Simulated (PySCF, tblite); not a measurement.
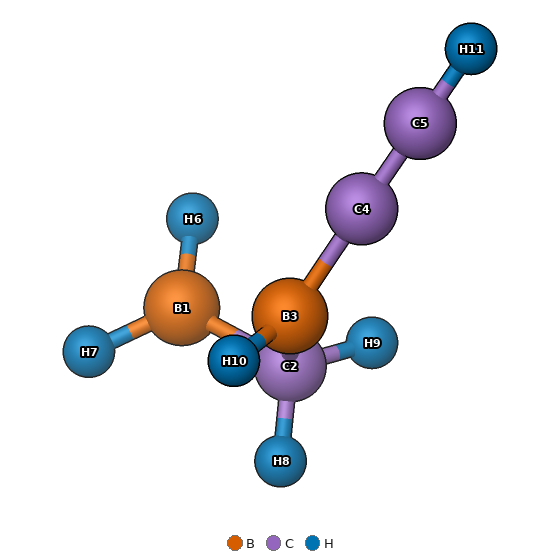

Structure of C₃H₆B₂, SMILES BCBC#C.

GIAO shifts, PBE0/pcSseg-1, PySCF 2.14.0, at a GFN2-xTB geometry (a minimum by its frequencies), against TMS for ¹³C and BF₃.OEt₂ for ¹¹B computed at the same level. Gas phase, fully decoupled, line heights follow the number of nuclei, widths are arbitrary (no quadrupolar broadening); values of one conformer, averaged over nuclei that symmetry or rotation about single bonds exchange, these motions taken as fast; other conformers aren't averaged in.

Q: Which ¹³C signals does it give?

A: 3 signals.


```csv
δ (ppm),nuclei,atoms
139.6,1,C5
101.9,1,C4
64.8,1,C2
```

Q: How many ¹¹B lines appear, and where?

A: 2 signals.


```
δ (ppm)  nuclei  atoms
   87.9       1     B1
   68.0       1     B3
```

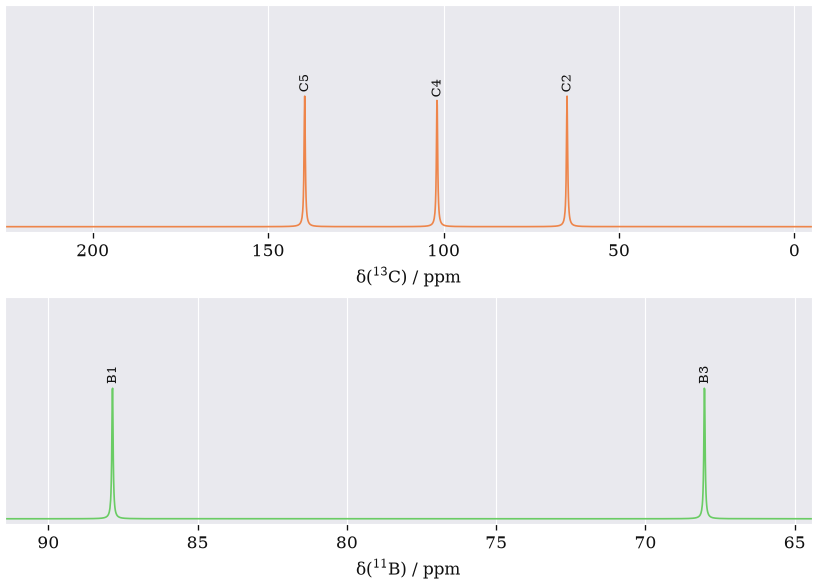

Caveats: the tight-binding geometry is rougher than a DFT one and adds to the error.

Wall-clock, with 11 atoms in the input: PBE0/pcSseg-1 NMR shielding in PySCF, 15 s, on one thread of Arm Neoverse N1. The hosts were shared with other jobs.
